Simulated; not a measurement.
**Li3B: a trial structure relaxed**

Where does Li3B go from the start given, anti-LaBr3 type (P6_3/m, No. 176)?

Method: DFT PBE, scalar-relativistic, plane waves, PAW.

### Step 1. The system as given

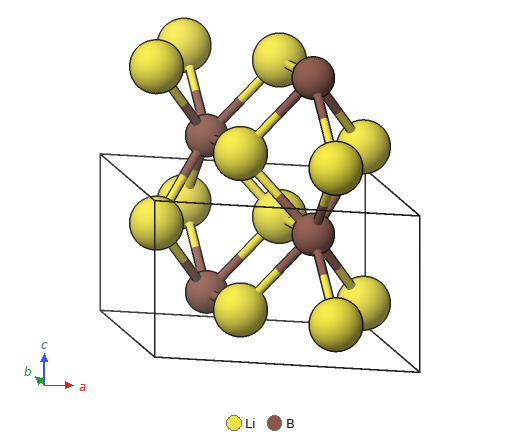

Start, viewed slightly off an axis; lithium yellow, boron brown. 1×1×2 cells are drawn.

As a file:

```xyz
8
Lattice="5.6076 0.0000 0.0000 -2.8038 4.8564 0.0000 0.0000 0.0000 3.1766" Properties=species:S:1:pos:R:3 pbc="T T T"
Li    1.3216    1.4510    0.7942
Li   -0.5958    1.8700    2.3825
Li    3.6903    0.4190    0.7942
Li    1.4823    3.4054    2.3825
Li    3.3996    2.9864    0.7942
Li   -0.8865    4.4373    2.3825
B     0.0000    3.2376    0.7942
B     2.8038    1.6188    2.3825
```

### Step 2. A first look at the start

input.yaml

```yaml
crystal:
  lattice:
    - [5.6076328978, 0.0, 0.0]
    - [-2.8038164489, 4.8563525446, 0.0]
    - [0.0, 0.0, 3.1766118024]
  atoms:
    - { symbol: Li, position: [0.38506, 0.29878, 0.25] }
    - { symbol: Li, position: [0.08628, 0.38506, 0.75] }
    - { symbol: Li, position: [0.70122, 0.08628, 0.25] }
    - { symbol: Li, position: [0.61494, 0.70122, 0.75] }
    - { symbol: Li, position: [0.91372, 0.61494, 0.25] }
    - { symbol: Li, position: [0.29878, 0.91372, 0.75] }
    - { symbol: B, position: [0.3333333333, 0.6666666667, 0.25] }
    - { symbol: B, position: [0.6666666667, 0.3333333333, 0.75] }
basis:
  ecutwfc: 420
kpoints:
  mp_grid: { grid: [6, 6, 6] }
hamiltonian:
  xc: pbe
scf:
  occupations: { method: gaussian, width: 0.1 }
  lower_state_search: "off"
output:
  forces: true
  stress: true
  eigenvalues: true
```

Launch:

```
$ dft run input.yaml --threads 1 --pin off --max-ram 2560MiB --backend cpu --events-out ev --progress --plain --runs-dir out
```

The program printed (excerpt; [...] marks lines left out):

```text
[...]
SCF converged after 6 iterations
Free energy (F): -1536.106378 eV
[...]
E sigma→0 (E₀):  -1536.097203 eV
Entropy (-TS):   -0.018351 eV (-2.294 meV/atom)
Fermi energy:    3.547813 eV
[...]
--- Forces (eV/Å), atoms counted from 1 ---
  atom   1  Li    -0.28574141    -0.27282442     0.00000000
  atom   2  Li     0.09340218    -0.38387153     0.00000000
  atom   3  Li     0.37914358    -0.11104710    -0.00000000
  atom   4  Li     0.28574141     0.27282442    -0.00000000
  atom   5  Li    -0.09340218     0.38387153    -0.00000000
  atom   6  Li    -0.37914358     0.11104710     0.00000000
  atom   7  B      0.00000000     0.00000000     0.00000000
  atom   8  B     -0.00000000    -0.00000000     0.00000000
[...]
--- Stress (GPa, compression-positive) ---
       12.147916      -0.000001      -0.000000
        0.000001      12.147916      -0.000000
       -0.000000      -0.000000      10.445303
  P = ⅓ Tr σ = 11.5804 GPa (115.804 kbar)
--- Band table (eV; the first three rows and the last of 32) ---
  k-point 0: bands = ["-41.4551", "-41.3480", "-41.3480", "-41.3464", "-41.3464", "-41.3059", "-3.8254", "-2.2853", "1.4674", "1.4674", "2.8480", "3.2478", "3.2478", "4.9202", "6.7503", "8.9572", "8.9572", "11.4475", "12.5438", "12.5438"]
[...]
```

Run time: 3.5 s. Hardware: 1 thread of Arm Neoverse V2, shared host; peak memory 0.34 GiB.

Read-out: pressure 11.6 GPa, largest force 0.40 eV/Å, gap on this mesh none (metal). With stress or forces this large, a rough relaxation on a coarse mesh goes ahead of the careful one.

### Step 3. A loose first relaxation

Edit input.yaml of step 2 so:

```diff
@@ -27 +27,6 @@
   eigenvalues: true
+relax:
+  adjacent_minimum: "off"
+  f_tol: 0.04
+  max_steps: 70
+  cell: { stress_tol: 0.4 }
```

Launch:

```
$ dft run input.yaml --threads 1 --pin off --max-ram 2560MiB --backend cpu --events-out ev --progress --plain --runs-dir out
```

The program printed:

```text
Warning: RAYON_NUM_THREADS=1 ignored (pool sized by the plan → 1); use --threads N
Engine: dft, aarch64-unknown-linux-gnu
Pseudopotentials: kind: paw
Pseudopotential: Li, paw, valence charge 3, recommended cutoff 420 eV (normal), Li.paw
Pseudopotential: B, paw, valence charge 3, recommended cutoff 420 eV (normal), B.paw
Functional definition: PBE
  parameter kappa = 0.804
  parameter beta = 0.06672455060314922
  exchange = pbe_x(kappa = kappa, mu = beta*pi^2/3)
  correlation = pbe_c(beta = beta)
Crystal: 8 atoms, lattice volume = 86.508 Å³
Basis set: ecut = 420 eV, 1715 PW (Γ), exchange–correlation on 80×80×48 points (8 copies of the dense FFT grid, shifted against one another)
Bands: 20, of which v1, the nominal top of the filled ones, is band 12 counted from 1 (11 counted from 0)
Symmetry: 12 space group operations
Space group: P63/m (ITA 176), of the structure as read, at distance tolerance 4.4e-5 Å
k-points: 32 of 216
Non-local potential: Li, projectors of the file, l = 0: 3, l = 1: 2, l = 2: 1
Non-local potential: B, projectors of the file, l = 0: 2, l = 1: 2, l = 2: 1
PAW form: soft (Blöchl's): semilocal exchange-correlation on the pseudo side does not see the compensation charge
PAW one-centre angular grid: Li, 110 points (default); XC on 64 Gauss nodes
PAW one-centre angular grid: B, 110 points (default); XC on 64 Gauss nodes
Initial density: superposition of atomic densities (neutral atoms: chi_scale 0, normalization atom), corrected by the library's trained network
Initial wavefunctions: pseudopotential atomic-orbital guess
Functional: x = pbe(κ = 0.804, μ = 0.2195149727645171), c = pbe(β = 0.06672455060314922)
SCF iter   1: F=—  HF=-1536.114971 eV  |F-HF|=—  |Δ(HF+E_count)|=         —  Δρ=3.15e-3  dr2=3.56e-2  ethr=1.77e-3  ⟨swp⟩=6.6  Hψ=3249  notcnv=0  defer=14
preconditioner: auto → none  [metal: Δε(μ)=0.046 eV  Ē_g=7.156 eV  σ=0.100 eV  W_gap=0.25  n_scr=8 (ndim 8)  ℏωp=13.8 eV  f_vac=0.000  D(μ)=3.38/eV (n_scr^D=32)  sad-step TF]
SCF iter   2: F=—  HF=-1536.110714 eV  |F-HF|=—  |Δ(HF+E_count)|=   4.26e-3  Δρ=2.19e-3  dr2=1.84e-2  ethr=1.48e-4  ⟨swp⟩=1.0  Hψ=896  notcnv=0  defer=18
SCF iter   3: F=—  HF=-1536.106446 eV  |F-HF|=—  |Δ(HF+E_count)|=   4.27e-3  Δρ=2.83e-4  dr2=2.74e-4  ethr=7.66e-5  ⟨swp⟩=1.4  Hψ=635  notcnv=0  defer=20
SCF iter   4: F=—  HF=-1536.106382 eV  |F-HF|=—  |Δ(HF+E_count)|=   6.40e-5  Δρ=4.45e-5  dr2=2.20e-6  ethr=1.14e-6  ⟨swp⟩=2.1  Hψ=701  notcnv=0  defer=20
SCF iter   5: F=—  HF=-1536.106378 eV  |F-HF|=—  |Δ(HF+E_count)|=   4.33e-6  Δρ=3.41e-6  dr2=7.57e-9  ethr=9.15e-9  ⟨swp⟩=2.2  Hψ=741  notcnv=0  defer=20
SCF iter   6: F=-1536.106378 eV  HF=-1536.106378 eV  |F-HF|=1.13e-10  |Δ(HF+E_count)|=   6.49e-9  Δρ=5.61e-7  dr2=2.40e-10  ethr=3.15e-11  ⟨swp⟩=6.3  Hψ=2526  notcnv=0
SCF 1 converged in 6 iterations: F = -1536.106378 eV  dr2 = 2.40e-10
relax step   1: F+E_penalty+E_count = -1536.10637808 eV  Δ(F+E_penalty+E_count) = +0.000e0 eV  max|allowed force component| = 3.839e-1 eV/Å  Δτ_max = 0.0000 Å  P = +11.580 GPa  Ω = 86.508 Å³  (6 SCF iters, dr2 threshold 1.00e-7 eV, accepted)
Crystal: 8 atoms, lattice volume = 97.250 Å³
Basis set: ecut = 420 eV, 1895 PW (Γ), exchange–correlation on 80×80×48 points (8 copies of the dense FFT grid, shifted against one another)
Initial density: handed on by an earlier stage of this run
Initial wavefunctions: those handed on with the density
iter 1 solved again at ethr=5.58e-4 eV; its pass at ethr=3.10e-3 eV (dr2=1.34e-1 eV) is discarded
SCF iter   1: F=—  HF=-1536.674153 eV  |F-HF|=—  |Δ(HF+E_count)|=         —  Δρ=6.24e-3  dr2=1.34e-1  ethr=5.58e-4  ⟨swp⟩=1.2  Hψ=3871  notcnv=0
preconditioner: auto → Kerker (q_TF=auto, 2.161 Å⁻¹)  [metal: Δε(μ)=0.055 eV  Ē_g=6.686 eV  σ=0.100 eV  W_gap=0.30  n_scr=14 (ndim 8)  ℏωp=13.0 eV  f_vac=0.000  D(μ)=3.41/eV (n_scr^D=32)]
SCF iter   2: F=—  HF=-1536.650680 eV  |F-HF|=—  |Δ(HF+E_count)|=   2.35e-2  Δρ=3.39e-3  dr2=4.52e-2  ethr=5.58e-4  ⟨swp⟩=1.0  Hψ=640  notcnv=0
SCF iter   3: F=—  HF=-1536.639497 eV  |F-HF|=—  |Δ(HF+E_count)|=   1.12e-2  Δρ=6.01e-4  dr2=9.93e-4  ethr=1.88e-4  ⟨swp⟩=1.5  Hψ=707  notcnv=0
SCF iter   4: F=—  HF=-1536.639237 eV  |F-HF|=—  |Δ(HF+E_count)|=   2.60e-4  Δρ=1.32e-4  dr2=3.66e-5  ethr=4.14e-6  ⟨swp⟩=2.2  Hψ=799  notcnv=0
SCF iter   5: F=—  HF=-1536.639230 eV  |F-HF|=—  |Δ(HF+E_count)|=   6.51e-6  Δρ=4.67e-5  dr2=3.49e-6  ethr=1.53e-7  ⟨swp⟩=2.7  Hψ=1033  notcnv=0
SCF iter   6: F=-1536.639230 eV  HF=-1536.639230 eV  |F-HF|=2.04e-8  |Δ(HF+E_count)|=   4.65e-7  Δρ=1.36e-5  dr2=2.45e-7  ethr=3.33e-9  ⟨swp⟩=5.7  Hψ=2741  notcnv=0
SCF 2 converged in 6 iterations: F = -1536.639230 eV  dr2 = 2.45e-7
relax step   2: F+E_penalty+E_count = -1536.63923003 eV  Δ(F+E_penalty+E_count) = -5.329e-1 eV  max|allowed force component| = 1.298e-1 eV/Å  Δτ_max = 0.0152 Å  P = +4.823 GPa  Ω = 97.250 Å³  energy of the carried Pulay correction = -2.657e-3 eV  (6 SCF iters, dr2 threshold 8.00e-7 eV, accepted)
Crystal: 8 atoms, lattice volume = 107.996 Å³
Basis set: ecut = 420 eV, 2153 PW (Γ), exchange–correlation on 80×80×48 points (8 copies of the dense FFT grid, shifted against one another)
iter 1 solved again at ethr=6.05e-5 eV; its pass at ethr=3.10e-3 eV (dr2=1.45e-2 eV) is discarded
SCF iter   1: F=—  HF=-1536.820626 eV  |F-HF|=—  |Δ(HF+E_count)|=         —  Δρ=2.57e-3  dr2=1.46e-2  ethr=6.05e-5  ⟨swp⟩=1.9  Hψ=4278  notcnv=0
preconditioner: auto → Kerker (q_TF=auto, 2.123 Å⁻¹)  [metal: Δε(μ)=0.045 eV  Ē_g=6.375 eV  σ=0.100 eV  W_gap=0.25  n_scr=14 (ndim 8)  ℏωp=12.4 eV  f_vac=0.000  D(μ)=4.26/eV (n_scr^D=32)]
SCF iter   2: F=—  HF=-1536.817604 eV  |F-HF|=—  |Δ(HF+E_count)|=   3.02e-3  Δρ=1.44e-3  dr2=4.99e-3  ethr=6.05e-5  ⟨swp⟩=1.0  Hψ=640  notcnv=0
SCF iter   3: F=—  HF=-1536.816500 eV  |F-HF|=—  |Δ(HF+E_count)|=   1.10e-3  Δρ=2.47e-4  dr2=1.32e-4  ethr=2.08e-5  ⟨swp⟩=2.3  Hψ=811  notcnv=0
SCF iter   4: F=—  HF=-1536.816520 eV  |F-HF|=—  |Δ(HF+E_count)|=   1.94e-5  Δρ=5.67e-5  dr2=1.19e-5  ethr=5.49e-7  ⟨swp⟩=2.1  Hψ=870  notcnv=0
SCF iter   5: F=—  HF=-1536.816518 eV  |F-HF|=—  |Δ(HF+E_count)|=   1.54e-6  Δρ=2.20e-5  dr2=9.75e-7  ethr=4.97e-8  ⟨swp⟩=1.1  Hψ=673  notcnv=0
SCF iter   6: F=-1536.816518 eV  HF=-1536.816518 eV  |F-HF|=1.26e-8  |Δ(HF+E_count)|=   5.33e-8  Δρ=4.11e-6  dr2=2.33e-8  ethr=3.33e-9  ⟨swp⟩=5.2  Hψ=2519  notcnv=0
SCF 3 converged in 6 iterations: F = -1536.816518 eV  dr2 = 2.33e-8
relax step   3: F+E_penalty+E_count = -1536.81651812 eV  Δ(F+E_penalty+E_count) = -1.773e-1 eV  max|allowed force component| = 4.614e-2 eV/Å  Δτ_max = 0.0440 Å  P = +1.006 GPa  Ω = 107.996 Å³  energy of the carried Pulay correction = -5.023e-3 eV  (6 SCF iters, dr2 threshold 8.00e-7 eV, accepted)
Crystal: 8 atoms, lattice volume = 110.728 Å³
Basis set: ecut = 420 eV, 2183 PW (Γ), exchange–correlation on 80×80×48 points (8 copies of the dense FFT grid, shifted against one another)
iter 1 solved again at ethr=4.64e-5 eV; its pass at ethr=3.10e-3 eV (dr2=1.11e-2 eV) is discarded
SCF iter   1: F=—  HF=-1536.829599 eV  |F-HF|=—  |Δ(HF+E_count)|=         —  Δρ=1.52e-3  dr2=1.09e-2  ethr=4.64e-5  ⟨swp⟩=1.5  Hψ=3752  notcnv=0
preconditioner: auto → Kerker (q_TF=auto, 2.115 Å⁻¹)  [metal: Δε(μ)=0.035 eV  Ē_g=6.277 eV  σ=0.100 eV  W_gap=0.19  n_scr=14 (ndim 8)  ℏωp=12.2 eV  f_vac=0.000  D(μ)=4.45/eV (n_scr^D=32)]
SCF iter   2: F=—  HF=-1536.827876 eV  |F-HF|=—  |Δ(HF+E_count)|=   1.72e-3  Δρ=8.33e-4  dr2=3.84e-3  ethr=4.52e-5  ⟨swp⟩=1.0  Hψ=640  notcnv=0
SCF iter   3: F=—  HF=-1536.827010 eV  |F-HF|=—  |Δ(HF+E_count)|=   8.66e-4  Δρ=1.80e-4  dr2=1.20e-4  ethr=1.60e-5  ⟨swp⟩=1.4  Hψ=721  notcnv=0
SCF iter   4: F=—  HF=-1536.827001 eV  |F-HF|=—  |Δ(HF+E_count)|=   8.56e-6  Δρ=4.11e-5  dr2=4.41e-6  ethr=4.98e-7  ⟨swp⟩=2.6  Hψ=839  notcnv=0
iter 5 did not close the SCF: its close was put off for the readings that it lacked (scf_convergence_deferred on its scf_iter line)
SCF iter   5: F=-1536.827000 eV  HF=-1536.827000 eV  |F-HF|=5.17e-9  |Δ(HF+E_count)|=   1.16e-6  Δρ=1.86e-5  dr2=6.72e-7  ethr=1.84e-8  ⟨swp⟩=2.1  Hψ=864  notcnv=0
SCF iter   6: F=-1536.827000 eV  HF=-1536.827000 eV  |F-HF|=1.12e-8  |Δ(HF+E_count)|=   4.53e-8  Δρ=5.04e-6  dr2=4.23e-8  ethr=2.80e-9  ⟨swp⟩=3.3  Hψ=2239  notcnv=0
SCF 4 converged in 6 iterations: F = -1536.827000 eV  dr2 = 4.23e-8
relax step   4: F+E_penalty+E_count = -1536.82700029 eV  Δ(F+E_penalty+E_count) = -1.048e-2 eV  max|allowed force component| = 1.885e-2 eV/Å  Δτ_max = 0.0048 Å  P = +0.084 GPa  Ω = 110.728 Å³  energy of the carried Pulay correction = -5.583e-3 eV  (6 SCF iters, dr2 threshold 8.00e-7 eV, accepted)
Basis set: ecut = 420 eV, 2183 PW (Γ), exchange–correlation on 90×90×48 points (8 copies of the dense FFT grid, shifted against one another)
Initial wavefunctions: pseudopotential atomic-orbital guess (no wavefunctions were taken with the density)
iter 1 solved again at ethr=3.58e-7 eV; its pass at ethr=3.10e-3 eV (dr2=8.60e-5 eV) is discarded
SCF iter   1: F=—  HF=-1536.839141 eV  |F-HF|=—  |Δ(HF+E_count)|=         —  Δρ=7.67e-4  dr2=7.72e-5  ethr=3.58e-7  ⟨swp⟩=2.6  Hψ=4561  notcnv=0
preconditioner: auto → Kerker (q_TF=auto, 2.115 Å⁻¹)  [metal: Δε(μ)=0.030 eV  Ē_g=6.296 eV  σ=0.100 eV  W_gap=0.17  n_scr=14 (ndim 8)  ℏωp=12.2 eV  f_vac=0.000  D(μ)=4.47/eV (n_scr^D=32)]
SCF iter   2: F=—  HF=-1536.842595 eV  |F-HF|=—  |Δ(HF+E_count)|=   3.45e-3  Δρ=3.91e-4  dr2=9.20e-6  ethr=3.22e-7  ⟨swp⟩=2.3  Hψ=809  notcnv=0
SCF iter   3: F=—  HF=-1536.843691 eV  |F-HF|=—  |Δ(HF+E_count)|=   1.10e-3  Δρ=6.73e-5  dr2=8.24e-7  ethr=3.83e-8  ⟨swp⟩=2.0  Hψ=1038  notcnv=0
SCF iter   4: F=—  HF=-1536.843720 eV  |F-HF|=—  |Δ(HF+E_count)|=   2.87e-5  Δρ=7.47e-6  dr2=2.03e-7  ethr=3.43e-9  ⟨swp⟩=3.0  Hψ=1108  notcnv=0
SCF iter   5: F=—  HF=-1536.843720 eV  |F-HF|=—  |Δ(HF+E_count)|=   7.14e-8  Δρ=1.60e-6  dr2=1.06e-8  ethr=8.46e-10  ⟨swp⟩=1.2  Hψ=659  notcnv=0
SCF iter   6: F=-1536.843720 eV  HF=-1536.843720 eV  |F-HF|=8.61e-10  |Δ(HF+E_count)|=  1.10e-10  Δρ=5.98e-7  dr2=1.33e-9  ethr=2.13e-11  ⟨swp⟩=3.8  Hψ=1637  notcnv=0
SCF 5 converged in 6 iterations: F = -1536.843720 eV  dr2 = 1.33e-9
relax step   5: F+E_penalty+E_count = -1536.84371974 eV  Δ(F+E_penalty+E_count) = -1.672e-2 eV  max|allowed force component| = 1.934e-2 eV/Å  Δτ_max = 0.0000 Å  P = +0.242 GPa  Ω = 110.728 Å³  stress off target by 2.90e-1 GPa  SCF on the basis re-selected at this cell (its energy is not comparable with the rows above)  (6 SCF iters)
basis re-selected at this cell: Δ(F+E_penalty+E_count) = -1.672e-2 eV, ΔP = +0.158 GPa vs the last step (what re-selecting the basis moved, of the pressure what is left beyond the Pulay correction that the steps carried, after the strain that the cell walked since its last selection, with what the two solves' SCF thresholds leave and, on support functions, any second-order correction that the steps lacked; it is no measure of the basis error at this ecutwfc). The dense FFT grid was sized anew with the basis: this SCF ran on 45×45×24 points, the steps before it on 40×40×24, so part of this shift can come from that change (see relax.cell in the input reference). This SCF's stress stands 2.90e-1 GPa from its target on what of the cell is left free (relax.cell.stress_tol is 4.00e-1 GPa) and its largest allowed force component is 1.93e-2 eV/Å (relax.f_tol is 4.00e-2 eV/Å): within both
SCF converged after 6 iterations
Free energy (F): -1536.843720 eV
Harris-Foulkes:  -1536.843720 eV  (|F-HF|=8.61e-10)
Internal energy: -1536.821383 eV  (E = F + TS)
E sigma→0 (E₀):  -1536.832552 eV
Entropy (-TS):   -0.022336 eV (-2.792 meV/atom)
Fermi energy:    2.201578 eV
--- Per-component energies (eV) ---
  E_band       = -522.546144
  E_kinetic    = 215.001999
  E_local      = -863.355230  (includes V_loc(G=0)·N_el)
  E_nonlocal   = -171.681138
  E_hartree    = 265.354450
  E_xc         = -123.132125
  E_vxc        = -152.050440  (∫ρ·V_xc dr)
  E_paw        = -283.207906  (= ΣΔE_a)
  E_vpaw       = -81.169894  (= ΣTr[D̂ρ^β])
  E_aug_tail   = 0.000086  (compensation charges beyond the density's cutoff)
  E_ewald      = -575.801519
  E_smearing   = -0.022336  (= −TS)
  E_closure    = -0.000000  (closes the sum)
  Σ components = -1536.843720   (vs F -1536.843720, Δ=0.00e0)
--- Forces (eV/Å), atoms counted from 1 ---
  atom   1  Li     0.01789305     0.00769422     0.00000000
  atom   2  Li     0.00228313     0.01934295     0.00000000
  atom   3  Li    -0.01560992     0.01164873     0.00000000
  atom   4  Li    -0.01789305    -0.00769422    -0.00000000
  atom   5  Li    -0.00228313    -0.01934295    -0.00000000
  atom   6  Li     0.01560992    -0.01164873    -0.00000000
  atom   7  B      0.00000000     0.00000000    -0.00000000
  atom   8  B     -0.00000000     0.00000000     0.00000000
  max |Σ_I F_I| component: 5.20e-18 eV/Å
--- Stress (GPa, compression-positive) ---
        0.290280       0.000000      -0.000000
       -0.000000       0.290280      -0.000000
        0.000000      -0.000000       0.145347
  P = ⅓ Tr σ = 0.2420 GPa (2.420 kbar)
--- Band table (eV; the first three rows and the last of 32) ---
  k-point 0: bands = ["-43.0914", "-43.0522", "-43.0522", "-43.0388", "-43.0388", "-43.0215", "-4.6707", "-3.5595", "0.3946", "0.3946", "1.6349", "1.6997", "1.6997", "4.1091", "5.3181", "6.4331", "6.4331", "9.4199", "9.4199", "9.5755"]
  k-point 1: bands = ["-43.0859", "-43.0506", "-43.0506", "-43.0389", "-43.0389", "-43.0254", "-4.4303", "-3.3338", "0.5878", "0.5878", "1.8149", "1.8149", "1.9833", "2.7472", "4.0419", "6.3681", "6.3681", "9.2040", "9.2040", "9.9306"]
  k-point 2: bands = ["-43.0716", "-43.0466", "-43.0466", "-43.0399", "-43.0399", "-43.0366", "-3.7460", "-2.8191", "0.8708", "1.1076", "1.1076", "1.9222", "1.9705", "1.9705", "3.0800", "6.2141", "6.2141", "7.1863", "7.8615", "7.8615"]
  k-point 31: bands = ["-43.0529", "-43.0529", "-43.0428", "-43.0428", "-43.0426", "-43.0426", "-2.8407", "-2.8407", "0.0711", "0.0711", "1.4356", "1.4356", "2.4292", "2.4292", "5.0982", "5.0982", "6.3196", "6.3196", "8.5994", "8.5994"]
--- Relaxed structure (4 steps of the walk, 4 accepted, 1 SCFs on fresh bases) ---
  F+E_penalty+E_count = -1536.84371974 eV   max|allowed force component| = 1.934e-2 eV/Å   (the final SCF, on the basis selected at the relaxed cell)
  cell:  # Å, volume = 110.7275 Å³
    - [6.235742352100629, 2.9862965322804415e-18, -3.052990665415034e-17]
    - [-3.1178711760503144, 5.400311288373672, 1.5264953327075173e-17]
    - [-1.7294581077465665e-17, 2.305519172741327e-33, 3.2881275812405732]
  atoms:
    - { symbol: Li, position: [0.3911270970426476, 0.3111866372757711, 0.25] }
    - { symbol: Li, position: [0.07994045976687647, 0.3911270970426476, 0.75] }
    - { symbol: Li, position: [0.688813362724229, 0.07994045976687648, 0.25] }
    - { symbol: Li, position: [0.6088729029573525, 0.6888133627242289, 0.75] }
    - { symbol: Li, position: [0.9200595402331236, 0.6088729029573525, 0.25] }
    - { symbol: Li, position: [0.311186637275771, 0.9200595402331235, 0.75] }
    - { symbol: B, position: [0.3333333333333333, 0.6666666666666667, 0.25] }
    - { symbol: B, position: [0.6666666666666667, 0.33333333333333337, 0.75] }
```

It took 20 s on 1 thread of Arm Neoverse V2, shared host; peak memory 0.38 GiB.

The steps of the relaxation:

```csv
step,E - E(step 1) (eV/cell),largest force component (eV/Å),pressure (GPa),volume (Å³)
1,0.0000,0.3839,11.58,86.51
2,-0.5329,0.1298,4.82,97.25
3,-0.7101,0.0461,1.01,108.00
4,-0.7206,0.0188,0.08,110.73
5,-0.7373,0.0193,0.24,110.73
```

Step 1 is the start. Step 5 repeats the geometry before it on a plane-wave basis chosen anew for that cell, so its energy need not be comparable with the rows above.

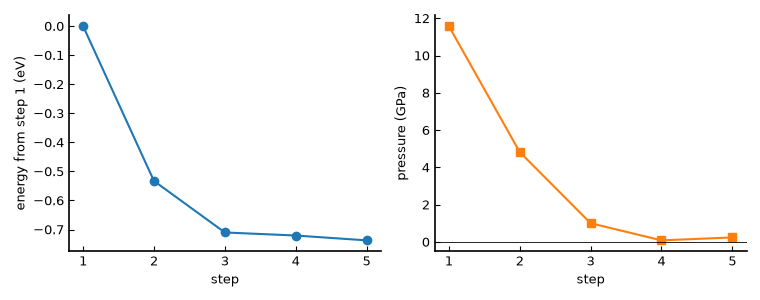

Energy and pressure along the relaxation.

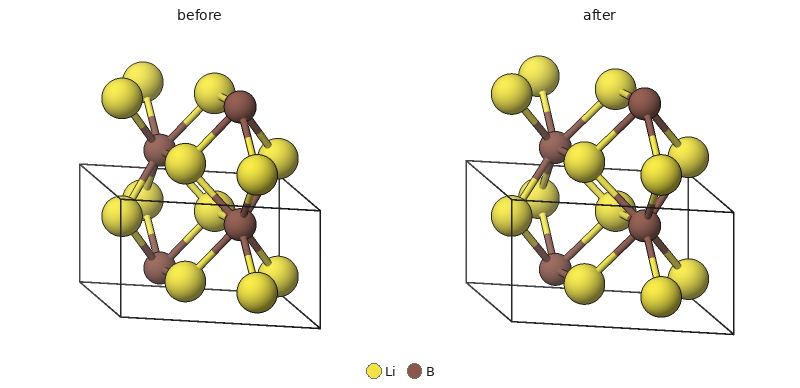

The structure before (left) and after (right) the relaxation, drawn at the same scale.

|  | before | after | change |
| --- | --- | --- | --- |
| a (Å) | 5.608 | 6.236 | +11.2 % |
| b (Å) | 5.608 | 6.236 | +11.2 % |
| c (Å) | 3.177 | 3.288 | +3.5 % |
| volume (Å³/atom) | 10.81 | 13.84 | +28.0 % |
| shortest distance (Å) | 2.179 | 2.332 | +7.0 % |
| space group (0.01 Å) | P6_3/m | P6_3/m | same |

The run keeps the 12 symmetry operations of the start, so it could not have lowered the symmetry.

(Continued in part 2 of 3.)
